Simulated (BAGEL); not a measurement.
# CH6B2O (SMILES BCOB): B3LYP/cc-pVDZ (density fitting with qzvpp-jkfit)

Aim: the energy change on altering one bond length of CH6B2O at B3LYP/cc-pVDZ (density fitting with qzvpp-jkfit), from 2 runs. 

Program for the calculation: BAGEL 1.2.2.

### 1 Starting point

The species is CH6B2O (10 atoms), meant as a singlet with charge 0. SMILES: `BCOB`. The coordinates come from a GFN2-xTB relaxation. This is one conformer, not always the lowest.

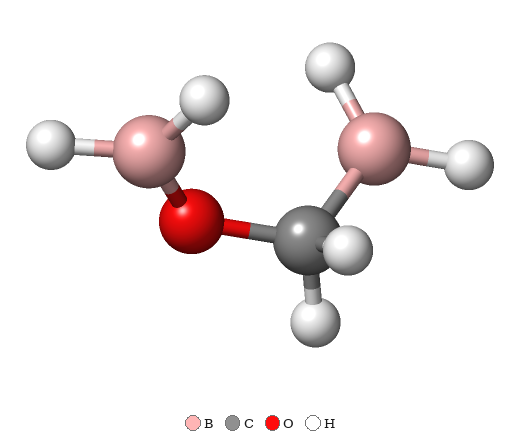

The structure, seen from a chosen angle (boron pink, carbon grey, oxygen red, hydrogen white).

### 2 The energy at B3LYP/cc-pVDZ (density fitting with qzvpp-jkfit)

The input, input.json:

```json
{ "bagel": [

{
  "title": "molecule",
  "basis": "cc-pvdz.json",
  "df_basis": "qzvpp-jkfit",
  "angstrom": true,
  "geometry": [
    { "atom": "B", "xyz": [      -0.714780,      -1.414140,       0.043980 ] },
    { "atom": "C", "xyz": [      -0.610500,       0.028570,      -0.564410 ] },
    { "atom": "O", "xyz": [       0.685350,       0.610680,      -0.600540 ] },
    { "atom": "B", "xyz": [       1.292280,       1.143570,       0.442450 ] },
    { "atom": "H", "xyz": [      -1.758260,      -1.936750,       0.031720 ] },
    { "atom": "H", "xyz": [       0.222690,      -1.940870,       0.495890 ] },
    { "atom": "H", "xyz": [      -1.290830,       0.685870,      -0.000880 ] },
    { "atom": "H", "xyz": [      -0.982530,       0.044050,      -1.598000 ] },
    { "atom": "H", "xyz": [       2.369850,       1.559220,       0.238780 ] },
    { "atom": "H", "xyz": [       0.786720,       1.219780,       1.511010 ] }
  ]
},

{ "title": "ks", "xc_func": "b3lyp" },

{ "title": "print", "file": "orbitals.molden", "orbitals": true }

]}
```

The basis set cc-pVDZ is read from a file made from the Basis Set Exchange's data (not shown).

Run with:

```sh
$ BAGEL_NUM_THREADS=1 BAGEL input.json > input.out
```

The program printed:

```text
* using 1 threads per process

  ===============================================================
  ===============================================================

  *** Geometry ***

  { "atom" : "B", "xyz" : [     -1.350738,     -2.672337,      0.083110 ] },
  { "atom" : "C", "xyz" : [     -1.153678,      0.053989,     -1.066580 ] },
  { "atom" : "O", "xyz" : [      1.295124,      1.154018,     -1.134856 ] },
  { "atom" : "B", "xyz" : [      2.442055,      2.161034,      0.836109 ] },
  { "atom" : "H", "xyz" : [     -3.322630,     -3.659927,      0.059942 ] },
  { "atom" : "H", "xyz" : [      0.420823,     -3.667713,      0.937096 ] },
  { "atom" : "H", "xyz" : [     -2.439315,      1.296106,     -0.001663 ] },
  { "atom" : "H", "xyz" : [     -1.856713,      0.083242,     -3.019782 ] },
  { "atom" : "H", "xyz" : [      4.478367,      2.946499,      0.451229 ] },
  { "atom" : "H", "xyz" : [      1.486685,      2.305050,      2.855395 ] },

  Number of auxiliary basis functions:      410

  Since a DF basis is specified, we compute 2- and 3-index integrals:
    o Being stored without compression. Storage requirement is 0.024 GB

  Number of basis functions:       86
  Number of electrons      :       30

    * METHOD: MOLECULE                             0.16

  *** Kohn-Sham DFT ***

    * Removing 18921 points whose weight is below 1.00e-10
    * Grid points: 130139

  === Nuclear Repulsion ===
   102.9602261903

       - DIIS with orbital gradients will be used.

  === KS iteration (b3lyp / cc-pvdz.json) ===
      0       -124.69535362          0.16345049           0.35
      1       -118.60601316          0.13815756           0.33
      2       -129.52503929          0.21853078           0.34
      3       -151.35352779          0.11060105           0.34
      4       -160.91378282          0.06792263           0.34
      5       -166.04353495          0.03320758           0.34
      6       -166.27457378          0.02558041           0.33
      7       -166.63415101          0.00383147           0.34
      8       -166.63581370          0.00343179           0.34
      9       -166.64161402          0.00084966           0.34
     10       -166.64200476          0.00016036           0.34
     11       -166.64201791          0.00001653           0.34
     12       -166.64201806          0.00000212           0.34
     13       -166.64201806          0.00000064           0.34
     14       -166.64201806          0.00000022           0.34
     15       -166.64201806          0.00000007           0.34
     16       -166.64201806          0.00000007           0.34
     17       -166.64201806          0.00000001           0.34
    * SCF iteration converged.

    * Permanent dipole moment:
           (    0.675569,     0.199579,     0.107490) a.u.

    * METHOD: KS                                   6.79

    * METHOD: PRINT                                0.01

  ===============================================================
```

Wall time 7.2 s (1 thread of Arm Neoverse V2, shared host); peak memory 0.49 GiB.

### 3 The distorted shape, same level

Edit input.json of step 2 so:

```diff
@@ -8,3 +8,3 @@
   "geometry": [
-    { "atom": "B", "xyz": [      -0.714780,      -1.414140,       0.043980 ] },
+    { "atom": "B", "xyz": [      -0.730422,      -1.630553,       0.135241 ] },
     { "atom": "C", "xyz": [      -0.610500,       0.028570,      -0.564410 ] },
@@ -12,4 +12,4 @@
     { "atom": "B", "xyz": [       1.292280,       1.143570,       0.442450 ] },
-    { "atom": "H", "xyz": [      -1.758260,      -1.936750,       0.031720 ] },
-    { "atom": "H", "xyz": [       0.222690,      -1.940870,       0.495890 ] },
+    { "atom": "H", "xyz": [      -1.773902,      -2.153163,       0.122981 ] },
+    { "atom": "H", "xyz": [       0.207048,      -2.157283,       0.587151 ] },
     { "atom": "H", "xyz": [      -1.290830,       0.685870,      -0.000880 ] },
```

The basis set cc-pVDZ is read from a file made from the Basis Set Exchange's data (not shown).

Run with:

```sh
$ BAGEL_NUM_THREADS=1 BAGEL input.json > input.out
```

The program printed:

```text
* using 1 threads per process

  ===============================================================
  ===============================================================

  *** Geometry ***

  { "atom" : "B", "xyz" : [     -1.380298,     -3.081299,      0.255568 ] },
  { "atom" : "C", "xyz" : [     -1.153678,      0.053989,     -1.066580 ] },
  { "atom" : "O", "xyz" : [      1.295124,      1.154018,     -1.134856 ] },
  { "atom" : "B", "xyz" : [      2.442055,      2.161034,      0.836109 ] },
  { "atom" : "H", "xyz" : [     -3.352189,     -4.068888,      0.232400 ] },
  { "atom" : "H", "xyz" : [      0.391264,     -4.076674,      1.109555 ] },
  { "atom" : "H", "xyz" : [     -2.439315,      1.296106,     -0.001663 ] },
  { "atom" : "H", "xyz" : [     -1.856713,      0.083242,     -3.019782 ] },
  { "atom" : "H", "xyz" : [      4.478367,      2.946499,      0.451229 ] },
  { "atom" : "H", "xyz" : [      1.486685,      2.305050,      2.855395 ] },

  Number of auxiliary basis functions:      410

  Since a DF basis is specified, we compute 2- and 3-index integrals:
    o Being stored without compression. Storage requirement is 0.024 GB

  Number of basis functions:       86
  Number of electrons      :       30

    * METHOD: MOLECULE                             0.16

  *** Kohn-Sham DFT ***

    * Removing 18415 points whose weight is below 1.00e-10
    * Grid points: 130645

  === Nuclear Repulsion ===
   100.0138155857

       - DIIS with orbital gradients will be used.

  === KS iteration (b3lyp / cc-pvdz.json) ===
      0       -124.01839472          0.16368020           0.36
      1       -115.77490388          0.12265288           0.34
      2       -129.71257870          0.21175704           0.34
      3       -148.02082790          0.12172210           0.33
      4       -157.28619421          0.08041311           0.34
      5       -163.32031480          0.06663183           0.34
      6       -163.73947292          0.04709106           0.34
      7       -137.79473094          0.17501357           0.34
      8       -163.75095602          0.06274354           0.34
      9       -166.51521260          0.01314009           0.34
     10       -166.57912918          0.00895398           0.34
     11       -166.61475391          0.00344138           0.34
     12       -166.62247271          0.00165029           0.33
     13       -166.62384498          0.00046161           0.33
     14       -166.62394538          0.00013893           0.33
     15       -166.62395476          0.00002200           0.33
     16       -166.62395490          0.00000816           0.33
     17       -166.62395492          0.00000448           0.33
     18       -166.62395493          0.00000082           0.33
     19       -166.62395494          0.00000029           0.33
     20       -166.62395494          0.00000004           0.34
     21       -166.62395494          0.00000001           0.34
     22       -166.62395494          0.00000000           0.33
    * SCF iteration converged.

    * Permanent dipole moment:
           (    0.668438,     0.348624,     0.040060) a.u.

    * METHOD: KS                                   8.45

    * METHOD: PRINT                                0.01

  ===============================================================
```

It took 9 s on 1 thread of Arm Neoverse V2, shared host; peak memory 0.49 GiB.

### 4 Summary of results

Level: B3LYP/cc-pVDZ (density fitting with qzvpp-jkfit).

| quantity | value |
| --- | --- |
| first shape: total energy | -166.64202 Eh |
| first shape: dipole moment | 1.81 D |
| first shape: HOMO energy | -8.03 eV |
| first shape: LUMO energy | -1.91 eV |
| first shape: HOMO–LUMO gap | 6.12 eV |
| distorted shape: total energy | -166.62395 Eh |
| distorted shape: dipole moment | 1.92 D |
| distorted shape: HOMO energy | -7.90 eV |
| distorted shape: LUMO energy | -2.17 eV |
| distorted shape: HOMO–LUMO gap | 5.74 eV |
| energy change with the B1–C2 bond stretched from 1.569 to 1.805 Å | 0.492 eV |

With the B1–C2 bond stretched from 1.569 to 1.805 Å the energy rises by 0.49 eV (11.3 kcal/mol). The first shape isn't relaxed at this level, so the change isn't measured from a minimum.
